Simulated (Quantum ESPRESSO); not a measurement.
**Band extrema and thermoelectric coefficients of Na3TeCl (invented, antiperovskite type)**

Aim: where do the bands of Na3TeCl (invented, antiperovskite type) have their extrema, how heavy are electrons and holes, and what Seebeck coefficient follows?

Program: Quantum ESPRESSO 7.5. Level of theory: DFT PBEsol, scalar-relativistic, plane waves, GBRV ultrasoft pseudopotentials. Results are calculated unless marked as measured.

## Step 1: The starting structure

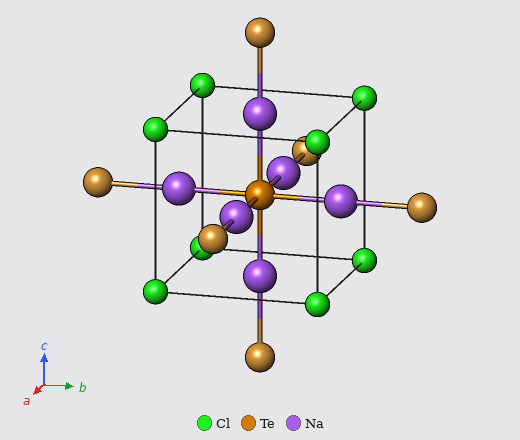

The starting structure, seen slightly off an axis (chlorine green, tellurium orange, sodium purple). Some periodic images of atoms are drawn too.

## Step 2: A first look on a coarse mesh

A coarse mesh with broad smearing shows cheaply whether there is a gap and how far the cell is from rest. The later settings follow from it.

Contents of probe.in:

```
&control
   calculation = 'scf'
   prefix = 'x'
   outdir = './tmp'
   pseudo_dir = './pseudo'
   tprnfor = .true.
   tstress = .true.
   verbosity = 'high'
/
&system
   ibrav = 0
   nat = 5
   ntyp = 3
   ecutwfc = 45.0
   ecutrho = 270.0
   occupations = 'smearing'
   smearing = 'gaussian'
   degauss = 0.01
/
&electrons
   conv_thr = 1.0d-07
   mixing_beta = 0.7
   electron_maxstep = 100
/
ATOMIC_SPECIES
 Cl     35.4500  Cl.upf
 Te    127.6000  Te.upf
 Na     22.9898  Na.upf
CELL_PARAMETERS angstrom
     6.460000000    0.000000000    0.000000000
     0.000000000    6.460000000    0.000000000
     0.000000000    0.000000000    6.460000000
ATOMIC_POSITIONS crystal
 Cl     0.000000000   0.000000000   0.000000000
 Te     0.500000000   0.500000000   0.500000000
 Na     0.500000000   0.500000000   0.000000000
 Na     0.500000000   0.000000000   0.500000000
 Na     0.000000000   0.500000000   0.500000000
K_POINTS automatic
 4 4 4 0 0 0
```

On the command line:

```console
OMP_NUM_THREADS=1 mpirun -n 4 pw.x -nk 4 -in probe.in > probe.out
```

Log:

```text
Program PWSCF v.7.5

     This program is part of the open-source Quantum ESPRESSO suite
     for quantum simulation of materials; please cite
         "P. Giannozzi et al., J. Phys.:Condens. Matter 21 395502 (2009);
         "P. Giannozzi et al., J. Phys.:Condens. Matter 29 465901 (2017);
         "P. Giannozzi et al., J. Chem. Phys. 152 154105 (2020);
     in publications or presentations arising from this work. More details at

     Message from routine setup:
     using ibrav=0 with symmetry is DISCOURAGED, use correct ibrav instead

     G-vector sticks info
     --------------------
     sticks:   dense  smooth     PW     G-vecs:    dense   smooth      PW
     Sum        3197    2129    601               136411    74125   11123

     Using Slab Decomposition

     bravais-lattice index     =            0
     lattice parameter (alat)  =      12.2076  a.u.
     unit-cell volume          =    1819.2574 (a.u.)^3
     number of atoms/cell      =            5
     number of atomic types    =            3
     number of electrons       =        40.00
     number of Kohn-Sham states=           24
     kinetic-energy cutoff     =      45.0000  Ry
     charge density cutoff     =     270.0000  Ry
     scf convergence threshold =      1.0E-07
     mixing beta               =       0.7000
     number of iterations used =            8  plain     mixing
     Exchange-correlation= SLA  PW   PSX  PSC
                           (   1   4  10   8   0   0   0)

     celldm(1)=  12.207631  celldm(2)=   0.000000  celldm(3)=   0.000000
     celldm(4)=   0.000000  celldm(5)=   0.000000  celldm(6)=   0.000000

     crystal axes: (cart. coord. in units of alat)
               a(1) = (   1.000000   0.000000   0.000000 )
               a(2) = (   0.000000   1.000000   0.000000 )
               a(3) = (   0.000000   0.000000   1.000000 )

     reciprocal axes: (cart. coord. in units 2 pi/alat)
               b(1) = (  1.000000  0.000000  0.000000 )
               b(2) = (  0.000000  1.000000  0.000000 )
               b(3) = (  0.000000  0.000000  1.000000 )

     PseudoPot. # 1 for Cl read from file:
     ./pseudo/Cl.upf
     Pseudo is Ultrasoft + core correction, Zval =  7.0
     Using radial grid of  909 points,  6 beta functions with:
                l(1) =   0
                l(2) =   0
                l(3) =   1
                l(4) =   1
                l(5) =   2
                l(6) =   2
     Q(r) pseudized with  8 coefficients,  rinner =    1.300   1.300   1.300
                                                       1.300   1.300

     PseudoPot. # 2 for Te read from file:
     ./pseudo/Te.upf
     Pseudo is Ultrasoft + core correction, Zval =  6.0
     Using radial grid of  891 points,  5 beta functions with:
                l(1) =   0
                l(2) =   0
                l(3) =   1
                l(4) =   1
                l(5) =   2
     Q(r) pseudized with  6 coefficients,  rinner =    1.800   1.800   1.800
                                                       1.800   1.800

     PseudoPot. # 3 for Na read from file:
     ./pseudo/Na.upf
     Pseudo is Ultrasoft, Zval =  9.0
     Using radial grid of  819 points,  5 beta functions with:
                l(1) =   0
                l(2) =   0
                l(3) =   1
                l(4) =   1
                l(5) =   2
     Q(r) pseudized with  8 coefficients,  rinner =    1.250   1.250   1.250
                                                       1.250   1.250

     atomic species   valence    mass     pseudopotential
     Cl                7.00    35.45000     Cl( 1.00)
     Te                6.00   127.60000     Te( 1.00)
     Na                9.00    22.98980     Na( 1.00)

     48 Sym. Ops., with inversion, found

                                    s                        frac. trans.

      isym =  1     identity

 cryst.   s( 1) = (     1          0          0      )
                  (     0          1          0      )
                  (     0          0          1      )

 cart.    s( 1) = (  1.0000000  0.0000000  0.0000000 )
                  (  0.0000000  1.0000000  0.0000000 )
                  (  0.0000000  0.0000000  1.0000000 )

      isym =  2     180 deg rotation - cart. axis [0,0,1]

 cryst.   s( 2) = (    -1          0          0      )
                  (     0         -1          0      )
                  (     0          0          1      )

 cart.    s( 2) = ( -1.0000000  0.0000000  0.0000000 )
                  (  0.0000000 -1.0000000  0.0000000 )
                  (  0.0000000  0.0000000  1.0000000 )

      isym =  3     180 deg rotation - cart. axis [0,1,0]

 cryst.   s( 3) = (    -1          0          0      )
                  (     0          1          0      )
                  (     0          0         -1      )

 cart.    s( 3) = ( -1.0000000  0.0000000  0.0000000 )
                  (  0.0000000  1.0000000  0.0000000 )
                  (  0.0000000  0.0000000 -1.0000000 )

      isym =  4     180 deg rotation - cart. axis [1,0,0]

 cryst.   s( 4) = (     1          0          0      )
                  (     0         -1          0      )
                  (     0          0         -1      )

 cart.    s( 4) = (  1.0000000  0.0000000  0.0000000 )
                  (  0.0000000 -1.0000000  0.0000000 )
                  (  0.0000000  0.0000000 -1.0000000 )

      isym =  5     180 deg rotation - cart. axis [1,1,0]

 cryst.   s( 5) = (     0          1          0      )
[...]
cart.    s( 5) = (  0.0000000  1.0000000  0.0000000 )
[...]
isym =  6     180 deg rotation - cart. axis [1,-1,0]

 cryst.   s( 6) = (     0         -1          0      )
[...]
cart.    s( 6) = (  0.0000000 -1.0000000  0.0000000 )
[...]
isym =  7      90 deg rotation - cart. axis [0,0,-1]

 cryst.   s( 7) = (     0         -1          0      )
[...]
cart.    s( 7) = (  0.0000000  1.0000000  0.0000000 )
[...]
isym =  8      90 deg rotation - cart. axis [0,0,1]

 cryst.   s( 8) = (     0          1          0      )
[...]
cart.    s( 8) = (  0.0000000 -1.0000000  0.0000000 )
[...]
isym =  9     180 deg rotation - cart. axis [1,0,1]

 cryst.   s( 9) = (     0          0          1      )
[...]
cart.    s( 9) = (  0.0000000  0.0000000  1.0000000 )
[...]
isym = 10     180 deg rotation - cart. axis [-1,0,1]

 cryst.   s(10) = (     0          0         -1      )
[...]
-25.0664 -25.0012 -25.0012 -25.0012 -13.1973 -10.0794  -1.9424  -1.7675
    -1.7675  -1.6389  -1.5265  -1.5265   1.0512   2.7000   2.7574   4.4033

     occupation numbers
     1.0000   1.0000   1.0000   1.0000   1.0000   1.0000   1.0000   1.0000
     1.0000   1.0000   1.0000   1.0000   1.0000   1.0000   1.0000   1.0000
     1.0000   1.0000   1.0000   1.0000   0.0000   0.0000   0.0000   0.0000

          k = 0.0000 0.0000-0.5000 (  9242 PWs)   bands (ev):

   -52.9721 -52.9721 -52.9721 -25.0666 -25.0665 -25.0665 -25.0665 -25.0665
   -25.0664 -25.0013 -25.0012 -25.0012 -13.1970 -10.0715  -2.0837  -1.7282
    -1.6678  -1.6678  -1.6186  -1.6186   1.6009   2.6125   2.9423   4.0849

     occupation numbers
     1.0000   1.0000   1.0000   1.0000   1.0000   1.0000   1.0000   1.0000
[...]
k = 0.0000 0.2500 0.2500 (  9294 PWs)   bands (ev):

[...]
occupation numbers
[...]
k = 0.0000 0.2500-0.5000 (  9278 PWs)   bands (ev):

[...]
occupation numbers
[...]
k = 0.0000-0.5000-0.5000 (  9300 PWs)   bands (ev):

[...]
occupation numbers
[...]
k = 0.2500 0.2500 0.2500 (  9273 PWs)   bands (ev):

[...]
occupation numbers
[...]
k = 0.2500 0.2500-0.5000 (  9254 PWs)   bands (ev):

[...]
occupation numbers
[...]
k = 0.2500-0.5000-0.5000 (  9280 PWs)   bands (ev):

[...]
occupation numbers
[...]
1.0000   1.0000   1.0000   1.0000   1.0000   1.0000   1.0000   1.0000
     1.0000   1.0000   1.0000   1.0000   0.0000   0.0000   0.0000   0.0000

          k =-0.5000-0.5000-0.5000 (  9328 PWs)   bands (ev):

   -52.9721 -52.9721 -52.9721 -25.0673 -25.0673 -25.0673 -25.0657 -25.0657
   -25.0657 -25.0041 -24.9999 -24.9999 -13.1959 -10.0397  -1.9938  -1.9938
    -1.9938  -1.6888  -1.6888  -1.6888   2.9188   2.9188   2.9188   3.9377

     occupation numbers
     1.0000   1.0000   1.0000   1.0000   1.0000   1.0000   1.0000   1.0000
     1.0000   1.0000   1.0000   1.0000   1.0000   1.0000   1.0000   1.0000
     1.0000   1.0000   1.0000   1.0000   0.0000   0.0000   0.0000   0.0000

     the Fermi energy is    -0.1532 ev

!    total energy              =    -345.41740171 Ry
     estimated scf accuracy    <       0.00000004 Ry
     smearing contrib. (-TS)   =      -0.00000000 Ry
     internal energy E=F+TS    =    -345.41740171 Ry

     The total energy is F=E-TS. E is the sum of the following terms:
     one-electron contribution =    -314.92756523 Ry
     hartree contribution      =     160.91531975 Ry
     xc contribution           =     -65.87900833 Ry
     ewald contribution        =    -125.52614789 Ry

     convergence has been achieved in   8 iterations

     negative rho (up, down):  1.502E-02 0.000E+00

     Forces acting on atoms (cartesian axes, Ry/au):

     atom    1 type  1   force =     0.00000000    0.00000000    0.00000000
     atom    2 type  2   force =     0.00000000    0.00000000    0.00000000
     atom    3 type  3   force =     0.00000000    0.00000000    0.00000000
     atom    4 type  3   force =     0.00000000    0.00000000    0.00000000
     atom    5 type  3   force =     0.00000000    0.00000000    0.00000000
     The non-local contrib.  to forces
     atom    1 type  1   force =     0.00000000    0.00000000    0.00000000
     atom    2 type  2   force =     0.00000000    0.00000000    0.00000000
     atom    3 type  3   force =     0.00000000    0.00000000    0.00000000
     atom    4 type  3   force =     0.00000000    0.00000000    0.00000000
     atom    5 type  3   force =     0.00000000    0.00000000    0.00000000
     The ionic contribution  to forces
     atom    1 type  1   force =    -0.00000000   -0.00000000   -0.00000000
     atom    2 type  2   force =     0.00000000    0.00000000    0.00000000
     atom    3 type  3   force =     0.00000000    0.00000000   -0.00000000
     atom    4 type  3   force =     0.00000000   -0.00000000    0.00000000
     atom    5 type  3   force =    -0.00000000    0.00000000    0.00000000
     The local contribution  to forces
     atom    1 type  1   force =     0.00000000    0.00000000   -0.00000000
[...]
The core correction contribution to forces
[...]
The Hubbard contrib.    to forces
[...]
atom    3 type  3   force =     0.00000000    0.00000000    0.00000000
     atom    4 type  3   force =     0.00000000    0.00000000    0.00000000
     atom    5 type  3   force =     0.00000000    0.00000000    0.00000000
     The SCF correction term to forces
     atom    1 type  1   force =     0.00000000   -0.00000000   -0.00000000
     atom    2 type  2   force =     0.00000000    0.00000000    0.00000000
     atom    3 type  3   force =     0.00000000   -0.00000000    0.00000000
     atom    4 type  3   force =    -0.00000000   -0.00000000    0.00000000
     atom    5 type  3   force =     0.00000000   -0.00000000   -0.00000000

     Total force =     0.000000     Total SCF correction =     0.000000

     Computing stress (Cartesian axis) and pressure

     negative rho (up, down):  1.502E-02 0.000E+00
          total   stress  (Ry/bohr**3)                   (kbar)     P=      -22.43
  -0.00015245   0.00000000   0.00000000          -22.43        0.00        0.00
   0.00000000  -0.00015245   0.00000000            0.00      -22.43        0.00
   0.00000000   0.00000000  -0.00015245            0.00        0.00      -22.43

     kinetic stress (kbar)   3602.99      0.00      0.00
                                0.00   3602.99      0.00
                                0.00      0.00   3602.99

     local   stress (kbar)   6707.58      0.00     -0.00
                                0.00   6707.58     -0.00
                               -0.00     -0.00   6707.58

     nonloc. stress (kbar)  -9851.24      0.00      0.00
                                0.00  -9851.24      0.00
                                0.00      0.00  -9851.24

     hartree stress (kbar)   4337.20     -0.00      0.00
                               -0.00   4337.20     -0.00
                                0.00     -0.00   4337.20

     exc-cor stress (kbar)   -246.96      0.00     -0.00
                                0.00   -246.96     -0.00
                               -0.00     -0.00   -246.96

     corecor stress (kbar)  -1188.66      0.00      0.00
                                0.00  -1188.66      0.00
                                0.00      0.00  -1188.66

     ewald   stress (kbar)  -3383.35     -0.00      0.00
                               -0.00  -3383.35     -0.00
                                0.00     -0.00  -3383.35

     hubbard stress (kbar)      0.00      0.00      0.00
                                0.00      0.00      0.00
                                0.00      0.00      0.00

     DFT-D   stress (kbar)      0.00      0.00      0.00
[...]
XDM     stress (kbar)      0.00      0.00      0.00
[...]
dft-nl  stress (kbar)      0.00      0.00      0.00
                                0.00      0.00      0.00
                                0.00      0.00      0.00

     TS-vdW  stress (kbar)      0.00      0.00      0.00
                                0.00      0.00      0.00
                                0.00      0.00      0.00

     MDB     stress (kbar)      0.00      0.00      0.00
                                0.00      0.00      0.00
                                0.00      0.00      0.00

     3D-RISM stress (kbar)      0.00      0.00      0.00
                                0.00      0.00      0.00
                                0.00      0.00      0.00

     Writing all to output data dir ./tmp/x.save/ :
     XML data file, charge density, pseudopotentials, collected wavefunctions

   JOB DONE.
```

It took 16 s on 4 MPI ranks of Intel Xeon Platinum 8488C (Sapphire Rapids), shared host; peak memory 0.24 GiB; 64 s of CPU time.

This step gave:

```yaml
free_energy: -4699.6432 eV
energy_per_atom: -939.9286 eV
volume_per_atom: 53.92 Å³
pressure: -2.243 GPa
gap_on_the_ground_state_mesh: 2.093 eV
```

The cell starts stretched (-2.2 GPa), and the mesh shows a gap of 2.09 eV.

(Part 1 of 5 ends here.)

[Launcher and loader lines and one remark on files are left out of these logs.]

[Logs are printed without paths, hosts, clocks, repeated set-up lines and the standing remarks that a program may print on its own settings, such as how far it seeks lower states.]

[Hosts, paths, dates, database ids (printed as entryN), source tags and the programs' standing remarks are cut or masked in the printed files.]
